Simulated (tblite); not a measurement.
# GFN1-xTB (GBSA toluene) run of C3H7FO (SMILES COC(C)F)

What is the energy difference between two shapes of C3H7FO at GFN1-xTB (GBSA toluene)? The job is set up through a Python script.

The results are computed with tblite 0.8.0.

5 further runs of the same task are left out: 1 that didn't finish, 4 set aside as unsound or not needed.

**1. The structure to begin with**

The species is C3H7FO (12 atoms), meant as a singlet with charge 0. SMILES: `COC(C)F`. Geometry: relaxed at PBE0-D4/def2-TZVP. This is one conformer, not always the lowest.

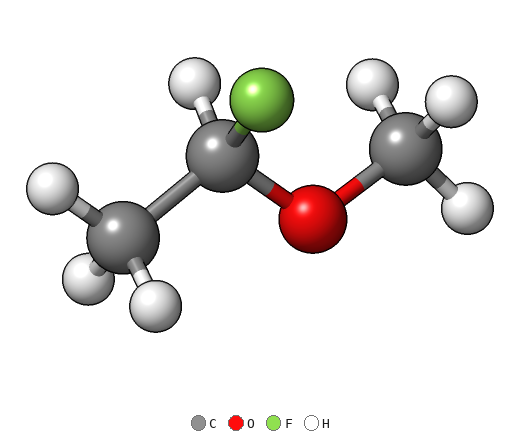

Viewed from a chosen angle; carbon grey, oxygen red, fluorine green, hydrogen white.

**2. Energy and gradient at GFN1-xTB (GBSA toluene)**

The input, run.py:

```python
import json
import numpy as np
from tblite.interface import Calculator

symbols = ["C", "O", "C", "C", "F", "H", "H", "H", "H", "H", "H", "H"]
numbers = np.array([6, 8, 6, 6, 9, 1, 1, 1, 1, 1, 1, 1])
positions = np.array([  # bohr
    [-3.367492, 1.042751, -0.040251],
    [-0.816173, 1.056735, -0.820519],
    [0.699955, -0.575233, 0.496809],
    [3.276974, -0.633058, -0.680868],
    [0.920297, 0.234704, 2.992192],
    [-4.395881, 2.272585, -1.330556],
    [-4.162122, -0.869841, -0.145320],
    [-3.566858, 1.752532, 1.889537],
    [-0.173477, -2.459479, 0.619641],
    [4.054029, 1.275754, -0.720364],
    [3.151496, -1.348131, -2.609712],
    [4.524193, -1.853443, 0.413661],
])

xtb = Calculator("GFN1-xTB", numbers, positions, charge=0, uhf=0)
xtb.add("gbsa-solvation", "toluene")
res = xtb.singlepoint()

print(f"total energy: {res.get('energy'):.8f} Eh")
eps = np.atleast_2d(res.get("orbital-energies")) * 27.211386
occ = np.atleast_2d(res.get("orbital-occupations"))
filled = occ.sum(axis=0) if eps.shape[0] == 1 else occ[0]
homo = np.nonzero(filled > 0.5)[0].max()
print(f"HOMO {eps[0, homo]:.4f} eV")
if homo + 1 < eps.shape[1]:
    print(f"LUMO {eps[0, homo + 1]:.4f} eV, gap {eps[0, homo + 1] - eps[0, homo]:.4f} eV")
mu = res.get("dipole") * 2.541746
print(f"|mu|: {np.linalg.norm(mu):.4f} D, components " + " ".join(f"{c:.4f}" for c in mu))
q = res.get("charges")
g = res.get("gradient")
print("atom     charge      dE/dx        dE/dy        dE/dz   (Eh/bohr)")
for i, s in enumerate(symbols):
    print(f"{s:<2}{i + 1:<3} {q[i]:9.4f} {g[i, 0]:12.7f} {g[i, 1]:12.7f} {g[i, 2]:12.7f}")
print(f"gradient norm {np.linalg.norm(g):.6f} Eh/bohr")
out = {k: np.asarray(res.get(k)).tolist() for k in ("energy", "gradient", "charges", "dipole", "orbital-energies", "orbital-occupations")}
out.update(symbols=symbols, positions=(positions * 0.529177210903).tolist())
json.dump(out, open("results.json", "w"))
```

Command:

```console
$ python run.py
```

The program printed:

```text
------------------------------------------------------------
  cycle        total energy    energy error   density error
------------------------------------------------------------
      1     -19.82728801695  -1.9974684E+01   5.4640544E-01
      2     -19.97789466120  -1.5060664E-01   3.0674526E-01
      3     -19.98142900953  -3.5343483E-03   1.0444038E-01
      4     -19.98189950103  -4.7049150E-04   6.9257406E-03
      5     -19.98199433183  -9.4830798E-05   2.4072881E-03
      6     -19.98200173216  -7.4003372E-06   1.0245474E-03
      7     -19.98200355523  -1.8230641E-06   6.0027238E-04
      8     -19.98200435064  -7.9540897E-07   4.8017743E-05
      9     -19.98200435488  -4.2440753E-09   2.9812583E-06
------------------------------------------------------------

 total:                                   0.003 sec
total energy: -19.98200435 Eh
HOMO -12.8418 eV
LUMO -3.9504 eV, gap 8.8914 eV
|mu|: 2.2895 D, components -1.0308 -1.7955 -0.9776
atom     charge      dE/dx        dE/dy        dE/dz   (Eh/bohr)
C 1      0.1702    0.0079935   -0.0007612    0.0010198
O 2     -0.4624   -0.0016224   -0.0042068    0.0008970
C 3      0.4347    0.0038995    0.0039496   -0.0002137
C 4     -0.1014   -0.0113510   -0.0003195    0.0020223
F 5     -0.3279   -0.0009088   -0.0004713    0.0003937
H 6      0.0413    0.0010559   -0.0010527    0.0008004
H 7      0.0265   -0.0000643    0.0000643   -0.0000317
H 8      0.0329   -0.0001780   -0.0005737   -0.0016309
H 9      0.0283    0.0000529    0.0039167   -0.0025492
H 10     0.0548   -0.0002475    0.0006218    0.0003472
H 11     0.0533    0.0008603   -0.0005506   -0.0016008
H 12     0.0497    0.0005099   -0.0006167    0.0005458
gradient norm 0.016870 Eh/bohr
```

It took 0.1 s on 1 thread of Intel Xeon 6975P-C (Granite Rapids), shared host.

**3. The distorted shape, same level**

The input, run.py:

```python
"""GFN1-xTB energy and gradient"""
import json
import numpy as np
from tblite.interface import Calculator

symbols = ["C", "O", "C", "C", "F", "H", "H", "H", "H", "H", "H", "H"]
numbers = np.array([6, 8, 6, 6, 9, 1, 1, 1, 1, 1, 1, 1])
positions = np.array([  # bohr
    [-3.057405, 1.222199, -0.230203],
    [-1.019804, 1.236230, -0.558828],
    [0.942981, -0.867277, 0.435593],
    [3.761755, -0.723461, -0.777498],
    [0.747657, 0.403046, 3.299016],
    [-4.432139, 2.569808, -1.183590],
    [-3.940268, -0.559654, -0.259614],
    [-3.526458, 1.472811, 1.766478],
    [0.060001, -2.439699, 0.500976],
    [4.212899, 1.656353, -1.004335],
    [2.974779, -0.928876, -2.403185],
    [4.771725, -1.708809, 0.363999],
])

calculator = Calculator("GFN1-xTB", numbers, positions, charge=0, uhf=0)
calculator.add("gbsa-solvation", "toluene")
res = calculator.singlepoint()

print(f"E(total): {res.get('energy'):.8f} Eh")
eps = np.atleast_2d(res.get("orbital-energies")) * 27.211386
occ = np.atleast_2d(res.get("orbital-occupations"))
filled = occ.sum(axis=0) if eps.shape[0] == 1 else occ[0]
homo = np.nonzero(filled > 0.5)[0].max()
print("  MO   occupation   energy/eV")
for i in range(max(0, homo - 4), min(eps.shape[1], homo + 5)):
    print(f"{i + 1:4d} {filled[i]:10.4f} {eps[0, i]:12.4f}")
mu = res.get("dipole") * 2.541746
print(f"Dipole moment: {np.linalg.norm(mu):.4f} D, components " + " ".join(f"{c:.4f}" for c in mu))
q = res.get("charges")
g = res.get("gradient")
print("atom     charge      dE/dx        dE/dy        dE/dz   (Eh/bohr)")
for i, s in enumerate(symbols):
    print(f"{s:<2}{i + 1:<3} {q[i]:9.4f} {g[i, 0]:12.7f} {g[i, 1]:12.7f} {g[i, 2]:12.7f}")
print(f"gradient norm {np.linalg.norm(g):.6f} Eh/bohr")
out = {k: np.asarray(res.get(k)).tolist() for k in ("energy", "gradient", "charges", "dipole", "orbital-energies", "orbital-occupations")}
out.update(symbols=symbols, positions=(positions * 0.529177210903).tolist())
json.dump(out, open("results.json", "w"))
```

Command:

```console
$ python run.py
```

The program printed:

```text
------------------------------------------------------------
  cycle        total energy    energy error   density error
------------------------------------------------------------
      1     -19.49217369797  -1.9777952E+01   5.4920927E-01
      2     -19.68966288587  -1.9748919E-01   3.0833220E-01
      3     -19.69639939951  -6.7365136E-03   1.5190203E-01
      4     -19.69929935993  -2.8999604E-03   2.7738288E-02
      5     -19.70069879545  -1.3994355E-03   7.5127229E-03
      6     -19.70081324711  -1.1445165E-04   3.5393640E-03
      7     -19.70084175978  -2.8512677E-05   3.2261023E-04
      8     -19.70084192747  -1.6768772E-07   1.8105390E-04
      9     -19.70084200499  -7.7516024E-08   9.3917615E-06
------------------------------------------------------------

 total:                                   0.004 sec
E(total): -19.70084200 Eh
  MO   occupation   energy/eV
  12     2.0000     -14.0641
  13     2.0000     -13.7194
  14     2.0000     -13.5064
  15     2.0000     -12.2926
  16     2.0000     -10.8942
  17     0.0000      -7.2992
  18     0.0000      -5.3598
  19     0.0000      -4.5342
  20     0.0000      -3.2804
Dipole moment: 3.9392 D, components 0.5579 -2.6801 -2.8325
atom     charge      dE/dx        dE/dy        dE/dz   (Eh/bohr)
C 1      0.2679    0.4846582    0.0083322   -0.1273419
O 2     -0.4207   -0.5862737    0.0112536    0.1292219
C 3      0.3516   -0.0275338   -0.2075725   -0.0344008
C 4     -0.0972    0.1004419   -0.1704828   -0.0496994
F 5     -0.3724   -0.0183462    0.0410253    0.0512349
H 6      0.0130   -0.0226842    0.0055783    0.0087735
H 7     -0.0256    0.0393084    0.0539223    0.0289547
H 8     -0.0443    0.0220490   -0.0268769   -0.0402640
H 9      0.0823    0.0578460    0.1114933   -0.0101846
H 10     0.0617    0.0040604    0.0688527   -0.0200686
H 11     0.0936    0.0202598    0.0406947    0.1192500
H 12     0.0903   -0.0737857    0.0637797   -0.0554757
gradient norm 0.872741 Eh/bohr
```

Run time: 0.1 s. Hardware: 1 thread of Intel Xeon 6975P-C (Granite Rapids), shared host.

**4. Summary of results**

At GFN1-xTB (GBSA toluene):

| quantity | value |
| --- | --- |
| first shape: total energy | -19.98200 Eh |
| first shape: dipole moment | 2.29 D |
| first shape: HOMO energy | -12.84 eV |
| first shape: LUMO energy | -3.95 eV |
| first shape: HOMO–LUMO gap | 8.89 eV |
| first shape: largest force on an atom | 0.593 eV/Å |
| distorted shape: total energy | -19.70084 Eh |
| distorted shape: dipole moment | 3.94 D |
| distorted shape: HOMO energy | -10.89 eV |
| distorted shape: LUMO energy | -7.30 eV |
| distorted shape: HOMO–LUMO gap | 3.60 eV |
| distorted shape: largest force on an atom | 30.876 eV/Å |
| energy change with the atoms displaced | 7.651 eV |

In words: With the atoms displaced the energy rises by 7.65 eV (738 kJ/mol). The first shape isn't relaxed at this level, so the change isn't measured from a minimum. The largest force (first shape) is 0.59 eV/Å: the shape isn't a stationary point for this species at this level.
